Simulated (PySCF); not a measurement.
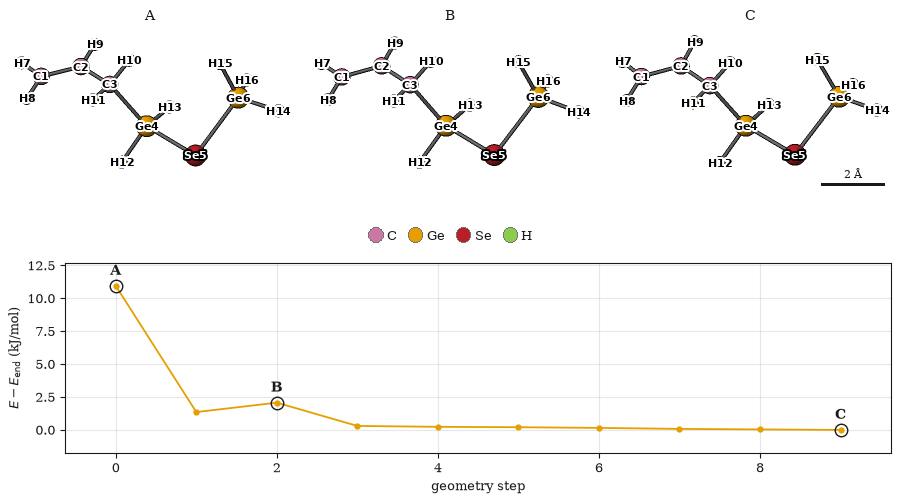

Frames of a relaxation of C$_{3}$H$_{10}$Ge$_{2}$Se, marked on the history of the run. Style: ball-and-stick. Shown from a free direction.

The start comes from GFN2-xTB.

Method: PySCF, PBE0-D3(BJ)/def2-SVP geometry optimisation, gas phase. 

Q: What happens along the run?

A: The energy falls by 10.9 kJ/mol in 9 geometry steps. The largest moves after the best rigid fit, 0.27 Å, are those of H15 and H16. Largest moves by element: H 0.27 Å, C 0.06 Å, Ge 0.06 Å, Se 0.03 Å. Some distances before and after: Ge6–H14 1.498 → 1.537 Å, Se5–Ge6 2.321 → 2.352 Å, C3–Ge4 1.999 → 1.970 Å, Ge4–H12 1.513 → 1.539 Å. Among the angles between lasting bonds that change: H12–Ge4–H13 106.4° → 110.6°. From step 0 to 2: H14 moves most (0.08 Å), energy −8.88 kJ/mol. From step 2 to 9: H15 moves most (0.23 Å), energy −2.07 kJ/mol.

```csv
step,"E − E(0), kJ/mol"
0,0.00
1,-9.59
2,-8.88
3,-10.65
4,-10.71
5,-10.74
6,-10.80
7,-10.87
8,-10.91
9,-10.95
```

Cost: the PBE0-D3(BJ)/def2-SVP geometry optimisation behind this (16 atoms in its input) took 5.3 min on one thread (processor not recorded).
